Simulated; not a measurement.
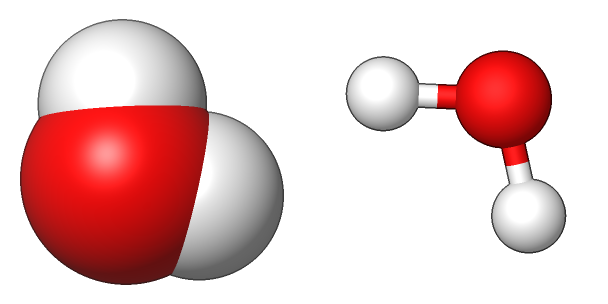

Two views of one molecule. Colours: hydrogen white, oxygen red.

What does the picture show?

Formula H2O. This geometry has C2v symmetry. Coordination: 1 O bent.

More results for the same structure follow; atom numbers are the same in all pictures, views and colours differ. The geometry was computed by an optimisation with PBE0-D4/def2-TZVP.

### Charges

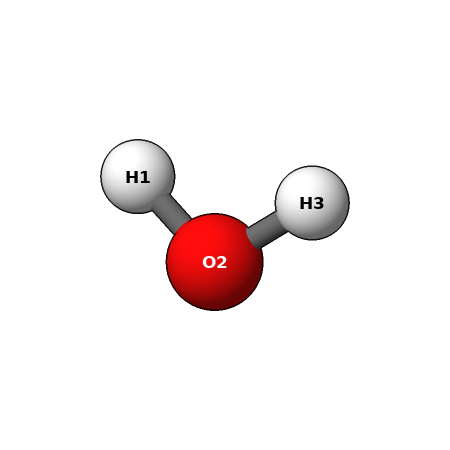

The questions are on Mulliken charges. Method: RKS PBE0-D4/def2-TZVP.

Give the Mulliken charges atom by atom.

```csv
atom,value (e)
H1,0.32
O2,−0.65
H3,0.32
```

### Dipole moment

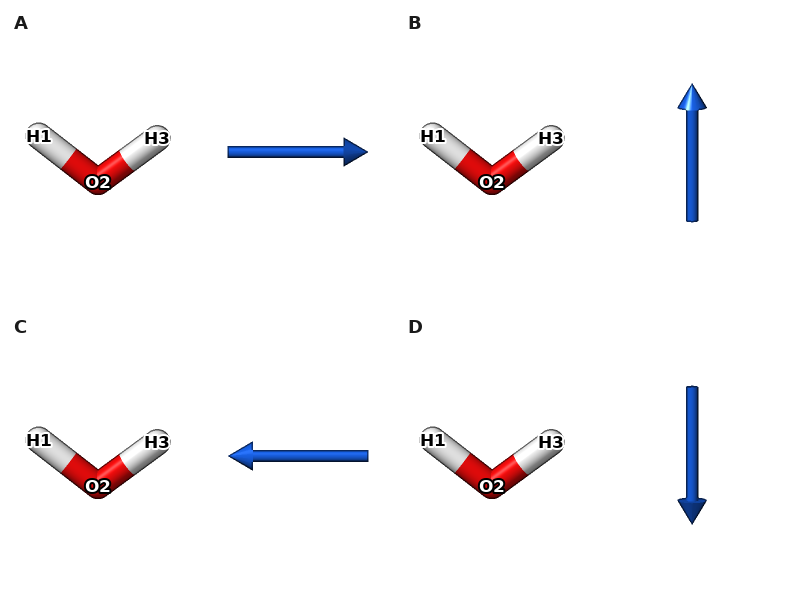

The same molecule four times, each with an arrow. Method: RKS PBE0-D4/def2-TZVP.

Question: Which arrow points along the dipole moment, from the negative to the positive end?

Answer: B. The dipole moment is 2.07 D; it points from the side of O2 to the side of H1, H3 (the outermost atoms at the two ends).

### Vibrations

Harmonic vibrations computed with RKS PBE0-D4/def2-TZVP at a stationary point of the same level.

Question: List the wavenumbers.

Answer: 3 modes: 1623, 3852, 3959 cm⁻¹.

Mulliken values depend strongly on the basis set and can even reverse the polarity of a bond.

Wall times with 3 atoms in the input: PBE0-D4/def2-TZVP relaxation, 2.3 s; PBE0-D4/def2-TZVP vibrational analysis, 3.8 s. They ran on 4 threads of Intel Xeon at 2.5 GHz. Launch command: `dft run in.yaml --threads 4 --pin off --events-out ev --progress --plain --max-ram 9574MiB`. This isn't a like-for-like benchmark. The hosts were shared, and the program was a development build.
